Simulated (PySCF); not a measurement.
**C7H10OSi: NMR shifts and electronic excitations in gas and solvents**

Aim: compute the NMR shifts and electronic excitations of C7H10OSi (`C=C1C=C/C1=C(\C)O[SiH3]`), and see what a dielectric continuum does where one was used.

The runs use PySCF 2.14.0, with density-fitted response routines of our own; the level of theory stands in each step. All values are computed, except where a source is named. Atoms count from 0, in the outputs and in this text.

## Step 1: Starting geometry

19 atoms, charge 0, multiplicity 1; geometry from: GFN2-xTB.

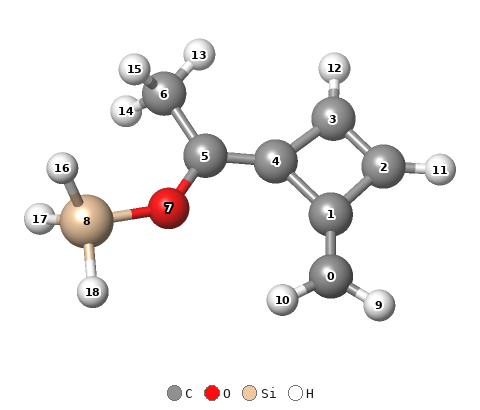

The starting geometry (carbon grey, oxygen red, silicon light orange, hydrogen white), atoms numbered.

## Step 2: Geometry optimisation at PBE0-D3(BJ)/def2-SVP

What the job is given:

```
{"job": {"xc": "PBE0", "basis": "def2-SVP", "d3": "d3bj", "grid": 1, "kind": "geom"}, "charge": 0, "multiplicity": 1}
C     -1.974409    -1.810289    -0.656796
C     -1.921497    -0.521662    -0.372613
C     -2.873029     0.599947    -0.269220
C     -1.895661     1.474933     0.057801
C     -0.845892     0.450419    -0.009778
C      0.474418     0.401705     0.169433
C      1.298014     1.594853     0.542635
O      1.120234    -0.777926     0.018474
Si     2.663748    -1.266652     0.064294
H     -2.905483    -2.297784    -0.894731
H     -1.084395    -2.415570    -0.659607
H     -3.934777     0.670480    -0.407306
H     -1.875117     2.524195     0.285986
H      0.675859     2.481309     0.611760
H      1.784701     1.422003     1.502126
H      2.075109     1.755003    -0.204162
H      3.456651    -0.613861    -0.981602
H      3.281936    -0.972765     1.360208
H      2.469785    -2.689087    -0.164364
```

The program printed:

```text
step   0  E = -636.54088547  max force = 0.033002
step   1  E = -636.54653079  max force = 0.004362
step   2  E = -636.54668995  max force = 0.001627
step   3  E = -636.54670720  max force = 0.001490
step   4  E = -636.54674000  max force = 0.000877
step   5  E = -636.54674662  max force = 0.000430
optimisation converged
```

Run time: 2.2 min. Hardware: 1 thread, shared host.

The steps of the relaxation:

| step | energy from step 0 (eV) | largest force component (eV/Å) |
| --- | --- | --- |
| 0 | 0.0000 | 1.6970 |
| 1 | -0.1536 | 0.2243 |
| 2 | -0.1579 | 0.0837 |
| 3 | -0.1584 | 0.0766 |
| 4 | -0.1593 | 0.0451 |
| 5 | -0.1595 | 0.0221 |

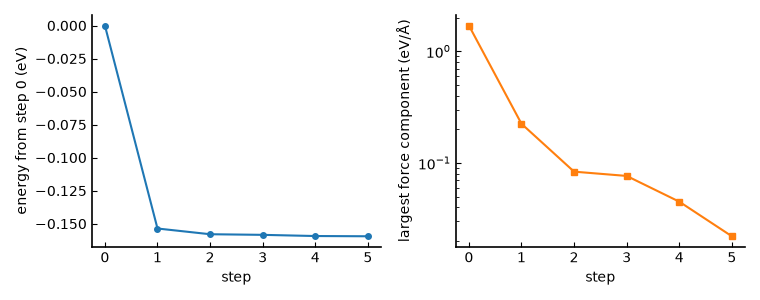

Energy and force, step by step.

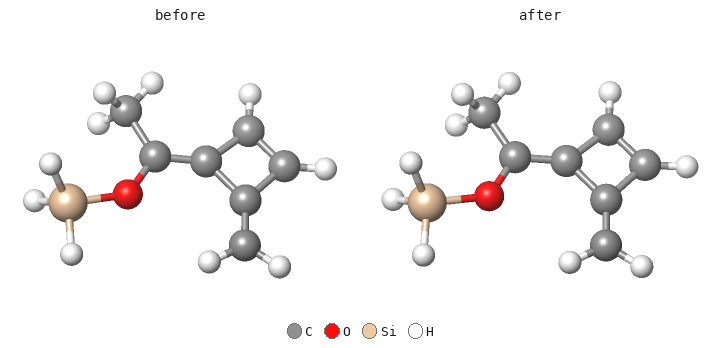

The geometry before (left) and after (right).

Distances of close pairs at the start and the end, largest changes first:

| bond | before (Å) | after (Å) | change (Å) |
| --- | --- | --- | --- |
| O7–Si8 | 1.620 | 1.672 | +0.052 |
| Si8–H18 | 1.454 | 1.486 | +0.032 |
| Si8–H17 | 1.466 | 1.494 | +0.029 |
| Si8–H16 | 1.466 | 1.494 | +0.029 |
| C3–H12 | 1.074 | 1.092 | +0.018 |
| C2–H11 | 1.073 | 1.091 | +0.018 |
| C0–H9 | 1.078 | 1.093 | +0.015 |
| C0–H10 | 1.076 | 1.091 | +0.015 |

The final coordinates are the input of the step that follows.

| at the end point | value |
| --- | --- |
| point group (found at 0.08 Å tolerance) | C1 |
| rotational constants (GHz, main isotopes) | 2.641, 0.858, 0.656 |
| dipole moment (D) | 1.76 |

## Step 3: Nuclear shieldings: PBE0/pcSseg-1 in benzene

What the job is given:

```
{"job": {"kind": "nmr", "xc": "PBE0", "basis": "pcSseg-1", "solvent": "benzene", "pop": true}, "charge": 0, "multiplicity": 1}
C     -2.220229    -1.822311    -0.494791
C     -2.153116    -0.519308    -0.215786
C     -3.097661     0.619424    -0.120737
C     -2.102604     1.490911     0.209647
C     -1.065142     0.445253     0.146651
C      0.262499     0.367174     0.327054
C      1.124784     1.527080     0.699514
O      0.868456    -0.839607     0.172033
Si     2.477279    -1.292264     0.205460
H     -3.174079    -2.298081    -0.735673
H     -1.317922    -2.436251    -0.485634
H     -4.174946     0.715575    -0.261760
H     -2.080887     2.558903     0.435367
H      0.534118     2.448247     0.781005
H      1.624606     1.355224     1.667970
H      1.913283     1.694827    -0.054409
H      3.252334    -0.621679    -0.882171
H      3.109831    -0.961558     1.518101
H      2.467630    -2.763390    -0.002769
```

With the program's defaults for keys left out, this is: GIAO PBE0/pcSseg-1 NMR shielding, non-relativistic, IEF-PCM benzene.

The program printed:

```text
coarse grid: 16512 points
cycle   1  E = -636.6673998128  dE =  1.280e+00  |g| = 6.613e-01  |ddm| = 4.256e+00
cycle   2  E = -636.5841151008  dE =  8.328e-02  |g| = 9.534e-01  |ddm| = 1.829e+00
cycle   3  E = -636.7534946202  dE = -1.694e-01  |g| = 1.267e-01  |ddm| = 1.244e+00
cycle   4  E = -636.7564191093  dE = -2.924e-03  |g| = 4.480e-02  |ddm| = 1.425e-01
cycle   5  E = -636.7567794387  dE = -3.603e-04  |g| = 2.398e-02  |ddm| = 5.593e-02
cycle   6  E = -636.7569171920  dE = -1.378e-04  |g| = 4.623e-03  |ddm| = 2.263e-02
cycle   7  E = -636.7569219587  dE = -4.767e-06  |g| = 1.602e-03  |ddm| = 5.085e-03
final grid: 155312 points
cycle   8  E = -636.8212322350  dE = -2.738e-05  |g| = 1.014e-02  |ddm| = 5.969e-02
cycle   9  E = -636.8212095289  dE =  2.271e-05  |g| = 1.508e-02  |ddm| = 2.261e-02
cycle  10  E = -636.8212528152  dE = -4.329e-05  |g| = 1.978e-03  |ddm| = 1.439e-02
cycle  11  E = -636.8212536779  dE = -8.627e-07  |g| = 3.855e-04  |ddm| = 2.014e-03
cycle  12  E = -636.8212537079  dE = -3.004e-08  |g| = 1.798e-04  |ddm| = 5.077e-04
cycle  13  E = -636.8212537164  dE = -8.416e-09  |g| = 2.830e-05  |ddm| = 1.824e-04
cycle  14  E = -636.8212537165  dE = -1.585e-10  |g| = 1.059e-05  |ddm| = 3.601e-05
converged SCF energy = -636.8212537165

GIAO shielding tensors (ppm)
atom      isotropic    diamagn.    paramagn.     s11        s22        s33       span
  0 C       79.975     256.268    -176.293     -4.826     79.207    165.543    170.368
  1 C       29.603     256.279    -226.675    -77.008     34.680    131.138    208.146
  2 C       40.665     257.471    -216.806    -57.749     36.103    143.641    201.390
  3 C       32.675     250.133    -217.459    -73.694     25.612    146.106    219.800
  4 C       56.709     250.226    -193.517    -22.162     68.963    123.325    145.487
  5 C       43.186     252.619    -209.433    -26.160     54.826    100.891    127.050
  6 C      167.413     252.444     -85.031    156.756    158.640    186.842     30.086
  7 O      237.386     402.588    -165.202    130.216    264.576    317.366    187.150
  8 Si     390.071     879.270    -489.200    346.923    361.048    462.240    115.317
  9 H       26.241      27.026      -0.785     24.631     24.951     29.141      4.511
 10 H       25.976      34.058      -8.082     23.102     25.545     29.281      6.180
 11 H       24.655      32.258      -7.602     23.588     24.377     26.000      2.412
 12 H       24.134      31.154      -7.020     22.540     23.891     25.971      3.432
 13 H       29.238      30.655      -1.417     24.548     28.626     34.542      9.994
 14 H       29.138      29.781      -0.643     25.363     27.497     34.553      9.190
 15 H       29.247      30.411      -1.164     25.353     27.852     34.536      9.184
 16 H       26.163      28.920      -2.757     23.046     24.539     30.904      7.858
 17 H       26.148      28.561      -2.413     22.906     24.804     30.734      7.828
 18 H       26.362      28.804      -2.442     22.905     25.068     31.111      8.206
```

It took 57 s on 1 thread, shared host.

The references, computed at this level on geometries of the same kind, shield at (ppm): 1H TMS 31.25, 13C TMS 184.9, 29Si TMS 351.9, 17O H2O 338.8. Their shielding less the atom's gives the shift. The references are single molecules in the same continuum, so shifts against H2O, NH3, PH3, H3PO4 or CFCl3 are not on the usual liquid scales and can be off by tens of ppm. Atoms listed in one row are averaged.

| atoms | environment | σ (ppm) | δ (ppm) |
| --- | --- | --- | --- |
| C1 | fully substituted alkene carbon | 29.6 | 155.3 |
| C3 | alkene CH | 32.7 | 152.2 |
| C2 | alkene CH | 40.7 | 144.2 |
| C5 | alkene carbon bearing oxygen | 43.2 | 141.7 |
| C4 | β carbon of an enol-ether or enamine type C=C | 56.7 | 128.2 |
| C0 | terminal =CH2 carbon | 80.0 | 104.9 |
| C6 | allylic methyl carbon | 167.4 | 17.5 |
| H12 | hydrogen on an alkene CH | 24.13 | 7.12 |
| H11 | hydrogen on an alkene CH | 24.66 | 6.60 |
| H10 | hydrogen on a terminal =CH2 carbon | 25.98 | 5.28 |
| H16, H17, H18 | hydrogen on a silicon bonded to O | 26.22 | 5.03 |
| H9 | hydrogen on a terminal =CH2 carbon | 26.24 | 5.01 |
| H13, H14, H15 | hydrogen on an allylic methyl carbon | 29.21 | 2.05 |
| O7 | oxygen bonded to C, Si | 237.4 | 101.4 |
| Si8 | silicon bonded to O, 3 H | 390.1 | -38.1 |

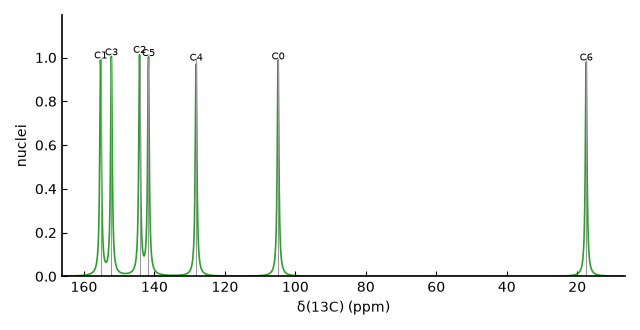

13C lines at the computed shifts, without couplings. Lines are broadened to a width of 0.55 ppm (Lorentzian).

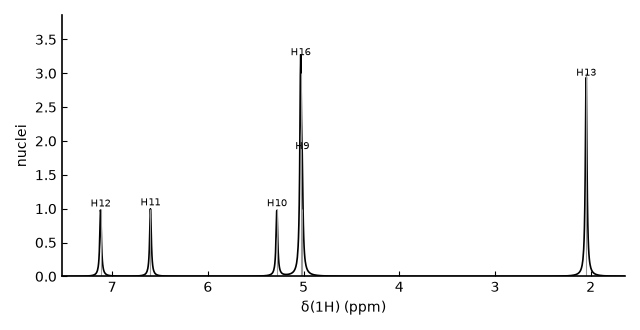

1H lines at the computed shifts, without couplings. Lines are broadened to a width of 0.02 ppm (Lorentzian).

The run also stored atomic charges by several schemes (e):

| atoms | Mulliken | IAO | Hirshfeld | ESP fit |
| --- | --- | --- | --- | --- |
| C0 | -0.07 | -0.35 | -0.12 | -0.67 |
| C1 | -0.20 | 0.02 | -0.02 | 0.37 |
| C2 | -0.08 | -0.17 | -0.06 | -0.33 |
| C3 | -0.10 | -0.14 | -0.04 | -0.07 |
| C4 | -0.09 | -0.08 | -0.06 | -0.43 |
| C5 | 0.16 | 0.19 | 0.07 | 0.54 |
| C6 | -0.24 | -0.44 | -0.12 | -0.59 |
| O7 | -0.63 | -0.58 | -0.19 | -0.42 |
| Si8 | 0.67 | 0.83 | 0.39 | 0.53 |

ESP fit charges:

C0 -0.67; C1 0.37; C2 -0.33; C3 -0.07; C4 -0.43; C5 0.54; C6 -0.59; O7 -0.42; Si8 0.53; H9 0.24; H10 0.24; H11 0.20; H12 0.16; H13 0.19; H14 0.17; H15 0.16; H16 -0.10; H17 -0.10; H18 -0.08

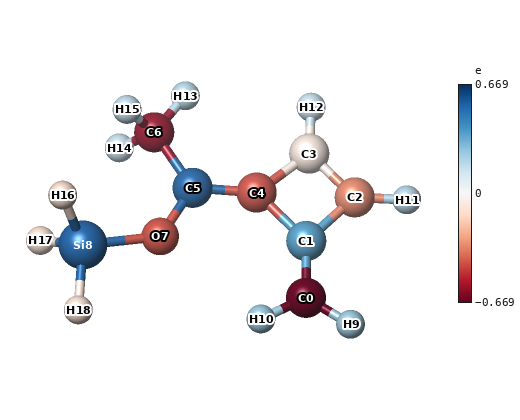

ESP fit charges, as colours on the atoms.

Mayer bond orders: C0–C1 1.97, C1–C2 1.01, C2–C3 1.63, C3–C4 1.04, C4–C5 1.62, C5–C6 1.12, C5–O7 0.98, O7–Si8 0.88, C4–C1 0.98.

Ring of atoms C1, C2, C3, C4: NICS(0) 3.8, NICS(1) -1.6, NICS(1)zz 5.7 ppm (means of both faces).

## Step 4: Nuclear shieldings: PBE0/pcSseg-1 in water

The job, as its differences from that of step 3:

```diff
@@ -1,2 +1,2 @@
-{"job": {"kind": "nmr", "xc": "PBE0", "basis": "pcSseg-1", "solvent": "benzene", "pop": true}, "charge": 0, "multiplicity": 1}
+{"job": {"kind": "nmr", "xc": "PBE0", "basis": "pcSseg-1", "solvent": "water", "pop": false}, "charge": 0, "multiplicity": 1}
 C     -2.220229    -1.822311    -0.494791
```

Method: GIAO PBE0/pcSseg-1 NMR shielding, non-relativistic, IEF-PCM water.

The program printed:

```text
coarse grid: 16512 points
cycle   1  E = -636.6757781849  dE =  1.272e+00  |g| = 6.520e-01  |ddm| = 4.254e+00
cycle   2  E = -636.6051514761  dE =  7.063e-02  |g| = 9.155e-01  |ddm| = 1.631e+00
cycle   3  E = -636.7582128993  dE = -1.531e-01  |g| = 1.218e-01  |ddm| = 1.086e+00
cycle   4  E = -636.7609481847  dE = -2.735e-03  |g| = 4.033e-02  |ddm| = 1.309e-01
cycle   5  E = -636.7612518682  dE = -3.037e-04  |g| = 1.987e-02  |ddm| = 4.677e-02
cycle   6  E = -636.7613438936  dE = -9.203e-05  |g| = 4.267e-03  |ddm| = 1.892e-02
cycle   7  E = -636.7613480122  dE = -4.119e-06  |g| = 1.328e-03  |ddm| = 4.413e-03
final grid: 155312 points
cycle   8  E = -636.8256245129  dE = -2.785e-05  |g| = 1.013e-02  |ddm| = 6.012e-02
cycle   9  E = -636.8256032854  dE =  2.123e-05  |g| = 1.489e-02  |ddm| = 2.192e-02
cycle  10  E = -636.8256450798  dE = -4.179e-05  |g| = 1.876e-03  |ddm| = 1.376e-02
cycle  11  E = -636.8256458417  dE = -7.619e-07  |g| = 3.154e-04  |ddm| = 1.787e-03
cycle  12  E = -636.8256458590  dE = -1.732e-08  |g| = 1.746e-04  |ddm| = 4.237e-04
cycle  13  E = -636.8256458668  dE = -7.864e-09  |g| = 2.502e-05  |ddm| = 1.671e-04
cycle  14  E = -636.8256458670  dE = -1.255e-10  |g| = 7.894e-06  |ddm| = 2.928e-05
converged SCF energy = -636.8256458670

GIAO shielding tensors (ppm)
atom      isotropic    diamagn.    paramagn.     s11        s22        s33       span
  0 C       80.744     256.480    -175.736     -3.761     79.855    166.138    169.899
  1 C       29.009     257.016    -228.007    -77.569     33.094    131.502    209.071
  2 C       41.320     257.221    -215.901    -56.957     36.996    143.922    200.879
  3 C       30.062     249.254    -219.192    -77.549     21.577    146.158    223.707
  4 C       58.564     250.442    -191.878    -19.329     71.688    123.331    142.660
  5 C       40.641     252.329    -211.688    -29.544     50.937    100.531    130.074
  6 C      167.685     252.654     -84.969    156.799    158.779    187.476     30.677
  7 O      235.947     402.978    -167.031    127.923    262.236    317.681    189.758
  8 Si     388.564     879.204    -490.640    346.388    358.742    460.561    114.173
  9 H       26.131      26.992      -0.861     24.444     24.856     29.092      4.648
 10 H       25.988      33.938      -7.950     23.147     25.567     29.249      6.101
 11 H       24.547      32.314      -7.767     23.570     24.154     25.918      2.349
 12 H       23.866      30.966      -7.100     22.308     23.563     25.726      3.418
 13 H       29.091      30.448      -1.357     24.353     28.414     34.505     10.151
 14 H       29.042      29.592      -0.550     25.211     27.380     34.534      9.323
 15 H       29.136      30.207      -1.071     25.187     27.715     34.505      9.317
 16 H       26.147      28.828      -2.681     23.033     24.524     30.884      7.852
 17 H       26.120      28.461      -2.342     22.881     24.773     30.706      7.825
 18 H       26.367      28.753      -2.385     22.903     25.094     31.105      8.202
```

Wall time 53 s (1 thread, shared host).

Key values: δ C1 156.5, C3 155.4, C5 144.9, C2 144.2, H12 7.37, H11 6.69 ppm.

[end of part 1 of 2]
